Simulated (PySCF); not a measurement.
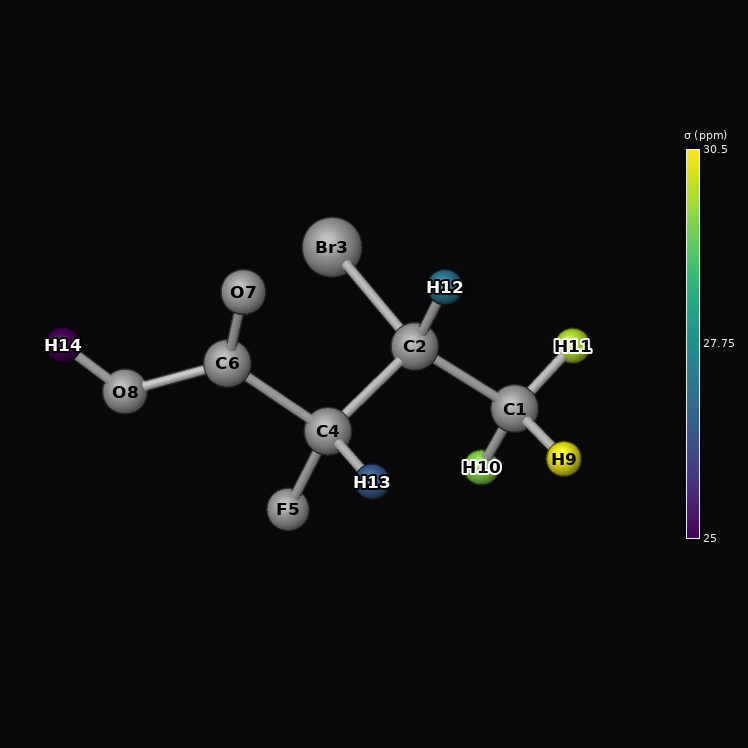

Atoms are coloured by their isotropic NMR shieldings (H only, the others grey). Computed geometry: GFN2-xTB optimisation. No frequency run is at hand to confirm it as a minimum. Method: GIAO PBE0/pcSseg-1 NMR shielding, non-relativistic, gas phase (PySCF 2.14.0).

List the isotropic NMR shieldings of the H atoms.

```tsv
atom	σ (ppm)
H9	30.33
H10	29.49
H11	29.85
H12	27.10
H13	26.60
H14	25.01
```

The geometry is semi-empirical. Around Br such bond lengths and angles can be off by a tenth of an ångström or more and by several degrees, and values that hang on the shape move with them.

The PBE0/pcSseg-1 NMR shielding run behind this (14 atoms in its input) took 53 s on one thread (processor not recorded).
